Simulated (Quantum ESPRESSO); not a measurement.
# The band structure of SnSe₂

A single layer of SnSe₂ with a hexagonal cell, 3.2 Å from its lowest to its highest nuclei; a = 3.873 Å in the plane. The plot shows bands calculated in Quantum ESPRESSO with the PBE functional and spin–orbit coupling (a plane-wave cutoff of 1415 eV). Dots are the computed points. Zero is the top of the valence band.

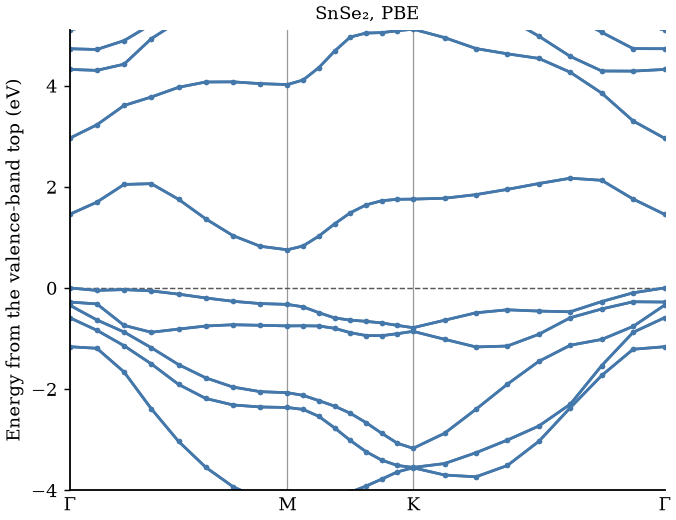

Along this path the valence-band top lies at Γ and the conduction-band bottom at M. That makes an indirect gap of 0.75 eV. Vertical transitions start at 1.08 eV, at M. Gaps from PBE tend to fall short of measured ones, often by a third or more.

| point | highest filled (eV) | lowest empty (eV) | difference (eV) |
| --- | --- | --- | --- |
| Γ | 0.00 | 1.46 | 1.46 |
| M | −0.33 | 0.75 | 1.08 |
| K | −0.79 | 1.76 | 2.54 |

Wall times in the study that this comes from, which may hold more runs than are used here (Quantum ESPRESSO's pw.x, PBE, spin-orbit, SnSe2, 3 atoms, cutoff 104 Ry), all on 8 MPI ranks of Intel Xeon 6975P-C (Granite Rapids), shared host:

| run | k-mesh | wall time |
| --- | --- | --- |
| SCF | 9×9×1 | 3.2 min |
| bands at fixed density | – | 72 s |

Each time is that of one step. Some steps read the files of earlier runs, which need not all be listed here.

[This study's Quantum ESPRESSO runs used version 7.5.]
